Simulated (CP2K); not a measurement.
Consider thioacetone at its PBE geometry (Å).

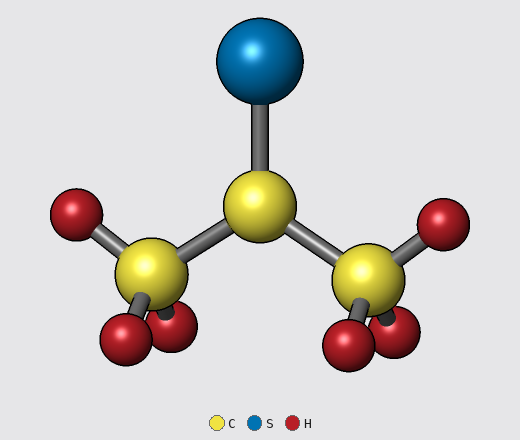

The molecule (carbon yellow, sulfur blue, hydrogen red).

```xyz
10

C    -1.2512   -0.1617    0.2515
C    -0.0536    0.3611   -0.4917
C     1.2838   -0.0613    0.0511
S    -0.1952    1.3258   -1.8041
H    -1.2146    0.1577    1.3064
H    -1.2416   -1.2641    0.2661
H    -2.1848    0.1871   -0.1998
H     2.1047    0.3560   -0.5397
H     1.3895    0.2606    1.1004
H     1.3630   -1.1611    0.0598
```

Method: CP2K XAS_TDP, all-electron GAPW, PBEh(45%), aug-cc-pVDZ, TDA, no relativity.

Q: Predict the bright core excitations at the C K edge.

Leading lines: C1 284.88 eV and C2 280.69 eV. The leading line of an atom is its first one with 35 % of the strongest within 2.5 eV of its lowest line over the strength cut. 

The first six lines of each atom with a strength over 0.0015:

| atom | energy (eV) | states | strength, one atom |
| --- | --- | --- | --- |
| C1 (bonded to C and 3 H), 2 alike | 283.95 | 1 | 0.0073 |
|  | 284.88 | 1 | 0.0241 |
|  | 284.96 | 1 | 0.0213 |
|  | 285.35 | 1 | 0.0017 |
|  | 285.75 | 1 | 0.0066 |
|  | 285.98 | 1 | 0.0055 |
| C2 (bonded to 2 C and S) | 280.69 | 1 | 0.0684 |
|  | 287.29 | 1 | 0.0182 |
|  | 287.43 | 1 | 0.0050 |
|  | 287.79 | 1 | 0.0027 |
|  | 288.09 | 1 | 0.0071 |
|  | 288.80 | 1 | 0.0017 |

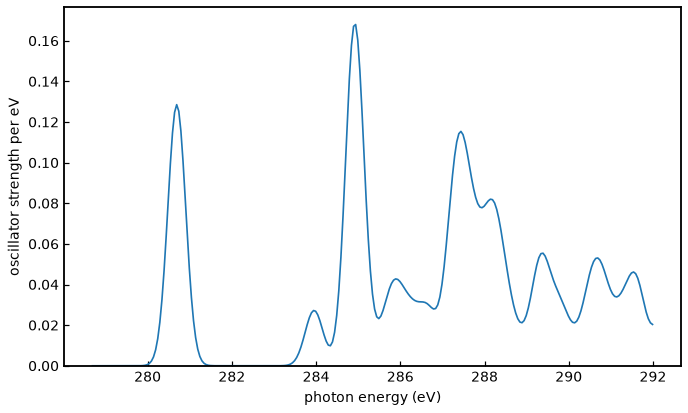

All atoms added, broadened by 0.5 eV.

Lines are vertical, at one geometry, with no vibrational structure. Without a correction of the core level, line positions, and the gaps between valence and Rydberg lines, follow the share of exact exchange. At this level such K lines come out 3 to 6 eV under measured ones. These values hold no scalar relativity, about 0.1 eV for C 1s. Rydberg lines, and the discretised continuum above threshold, depend on the basis and the box.

Measured cost: 62 s on 2 threads of Intel Xeon Platinum 8559C (Emerald Rapids), shared host (CP2K, core-level spectrum, PBEh(45%), all-electron, C3H6S, 10 atoms, basis aug-cc-pVDZ).

[Banner, clock and machine lines of the logs are left out without a mark of their own.]

[Logs are printed without paths, hosts, clocks, repeated set-up lines and the standing remarks that a program may print on its own settings, such as how far it seeks lower states.]

[Hosts, paths, dates, database ids (printed as entryN), source tags and the programs' standing remarks are cut or masked in the printed files.]
